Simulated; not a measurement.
## Atomic calculation, with input and output: Ba (charge +3.5)

- system: Ba with charge +3.5 in the configuration [Kr] 4d10 5s2 5p4.5 (5p: 2.75 up, 1.75 down).
- method: scalar-relativistic Kohn-Sham, PBE, spin-polarised, spherical densities, finite nucleus (the in-house radial solver)

Input:
```
Z 56
configuration [Kr] 4d10 5s2 5p2.75 5p1.75
relativity scalar-relativistic
functional pbe,pbe
spin polarised
nucleus finite rms 4.8378 fm
c 137.035999084
```

Energies in input and log are in hartree, lengths in bohr (the nuclear radius in fm).

The program's output:
```
1s      1   1.0000       -1370.38003564
2s      1   1.0000        -217.63093784
2p      1   3.0000        -195.28864239
3s      1   1.0000         -46.89417048
3p      1   3.0000         -39.73019203
3d      1   5.0000         -29.32345156
4s      1   1.0000         -10.16297038
4p      1   3.0000          -7.85057167
4d      1   5.0000          -4.49114602
5s      1   1.0000          -2.36614294
5p      1   2.7500          -1.77955782
1s      2   1.0000       -1370.37781698
2s      2   1.0000        -217.62983723
2p      2   3.0000        -195.28675158
3s      2   1.0000         -46.89229014
3p      2   3.0000         -39.72803502
3d      2   5.0000         -29.32137055
4s      2   1.0000         -10.15870158
4p      2   3.0000          -7.84619433
4d      2   5.0000          -4.48520121
5s      2   1.0000          -2.33333988
5p      2   1.7500          -1.74576086
Etot -8132.507866001787
Ekin 8584.707230532656
Encl -19615.248010939176
Eh 3094.5275789768302
Exc -196.49466457209724
err 6.539744089149322e-09
it 14
```

Slater integrals of the outer shells (hartree):

```tsv
integral	value
F0(5p,5p)	0.4990
F2(5p,5p)	0.2720
F0(5p,5s)	0.5282
G1(5p,5s)	0.3571
F0(5p,4d)	0.6179
F2(5p,4d)	0.1828
G1(5p,4d)	0.0542
G3(5p,4d)	0.0523
```

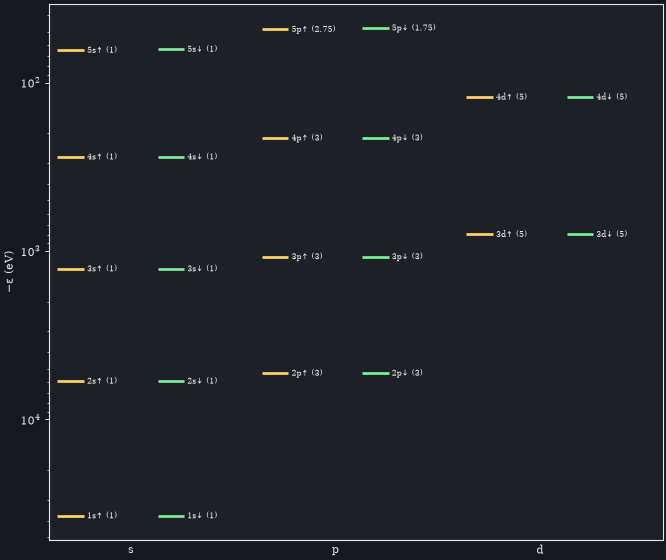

*All occupied levels, on a logarithmic scale of binding energy, are drawn by angular momentum (occupations in brackets, up spins at the left of each column and down spins at the right).*

The highest occupied level is 5p down at −47.5 eV. The highest 4 occupied levels, from the top down, are 5p down (−47.5 eV), 5p up (−48.4 eV), 5s down (−63.5 eV), 5s up (−64.4 eV). The largest exchange splitting (down less up) among the shells drawn in both spins is that of 5p, 0.920 eV.

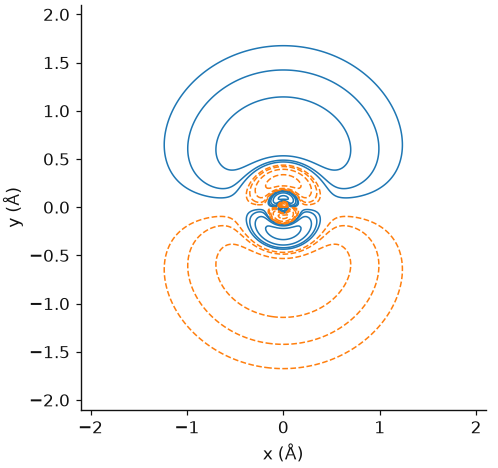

*One occupied orbital of down spin is shown. In the xy plane through the nucleus, contours of ψ are drawn, solid for positive and dashed for negative values, each about twice the one before. (1 bohr = 0.529 Å.) The radial function comes from the spherical calculation and is multiplied by a real spherical harmonic; the overall sign is chosen so that the largest lobe of P(r) is positive; at the scalar-relativistic level it is the large component.*

It is 5p(y) of down spin. It has the nodal plane xz and 3 radial nodes, at r = 0.112, 0.333 and 0.854 bohr. The outermost maximum of P² lies at 1.63 bohr, ⟨r⟩ = 1.81 bohr, 90 % of the charge lies within 2.60 bohr, and the eigenvalue is −47.5 eV, with 1.75 electrons in the shell for this spin.

Results in brief:

| quantity | value |
| --- | --- |
| outcome | converged |
| total energy | −8132.5079 hartree |
| kinetic energy | 8584.7072 hartree |
| electron–nucleus energy | −19615.2480 hartree |
| Hartree energy | 3094.5276 hartree |
| exchange–correlation energy | −196.494665 hartree |
| radius at density 0.001 e/bohr³ | 3.47 bohr |
| SCF iterations | 14 |
| hardware | 1 CPU thread, shared host |

Timing: the run behind this took 0.17 s of wall time on one thread (processor not recorded).
